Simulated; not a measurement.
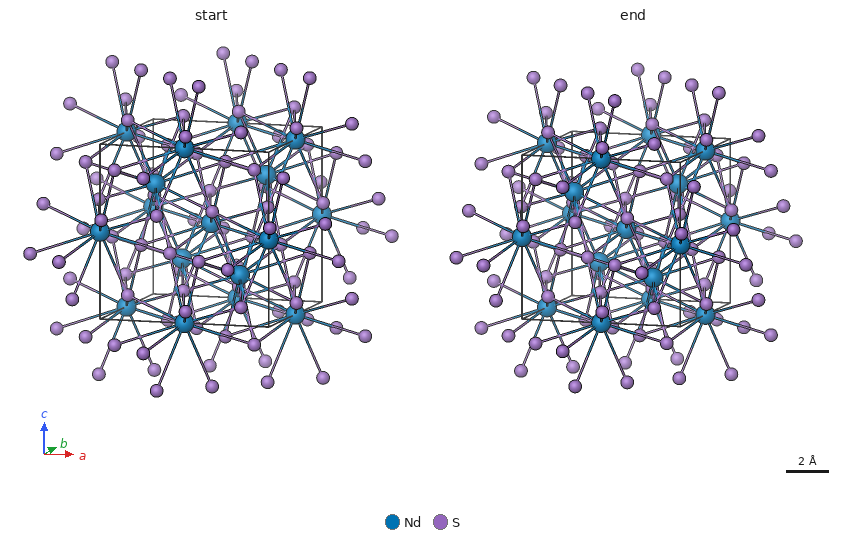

The structure of a crystal of NdS₂ (a generated structure, set up in Fd-3m) (coarse preliminary run) before (left) and after (right) a relaxation, at one scale.

A ball-and-stick model of the conventional cell (4 times the calculation's cell), seen slightly off an axis. Lengths and directions refer to the drawn axes.

All numbers below come from DFT PBE, scalar-relativistic, plane waves, PAW; 4f electrons in the core of a trivalent norm-conserving potential.

The input:
```yaml
crystal:
  lattice:
    - [0.0, 4.22077169, 4.22077169]
    - [4.22077169, 0.0, 4.22077169]
    - [4.22077169, 4.22077169, 0.0]
  atoms:
    - { symbol: Nd, position: [0.75, 0.75, 0.75] }
    - { symbol: Nd, position: [0.5, 0.5, 0.5] }
    - { symbol: S, position: [0.125, 0.125, 0.125] }
    - { symbol: S, position: [0.625, 0.125, 0.125] }
    - { symbol: S, position: [0.125, 0.125, 0.625] }
    - { symbol: S, position: [0.125, 0.625, 0.125] }
basis:
  ecutwfc: 660
kpoints:
  mp_grid: { grid: [4, 4, 4] }
hamiltonian:
  xc: pbe
  pseudopotentials:
    kind: paw
    paw: { Nd: "pseudopotentials/pbe/nc/lanthanide_3plus/Nd.nc.paw" }
scf:
  occupations: { method: gaussian, width: 0.1 }
  lower_state_search: "off"
output:
  forces: true
  stress: true
  eigenvalues: true
relax:
  adjacent_minimum: "off"
  f_tol: 0.04
  max_steps: 70
  cell: { stress_tol: 0.4 }
```

Command:
```bash
dft run input.yaml --threads 1 --pin off --max-ram 2560MiB --backend cpu --events-out ev --progress --plain --runs-dir out
```

Q: Describe what moved and what it gained.

A: No atom moves by more than 0.005 Å relative to the cell. The drawn cell changes as follows: a = b = c 8.442 → 7.923 Å (−6.1 %); the volume changes by −17.3 %. Among the contacts that change: Nd1–Nd2 3.655 → 3.431 Å, Nd1–S3 3.500 → 3.285 Å. The space group stays Fd-3m (No. 227). The energy falls by 0.781 eV per cell of the calculation in 3 accepted moves (4 points after the start). All forces vanish by symmetry, so only the cell relaxes. Pressure: −8.22 GPa at the start and −0.05 GPa at the end. The SCF was repeated once at an unchanged geometry on a basis and grid sized afresh for the cell, which shifted the energy by 0.8 meV per cell of the calculation at most.

Time and hardware: the PBE cell relaxation behind this (6 atoms in its input) took 56 s on one thread of Intel Xeon at 2.5 GHz (Skylake/Cascade Lake), with a peak memory of 0.49 GiB. The host was shared with other jobs. The program was a development build.
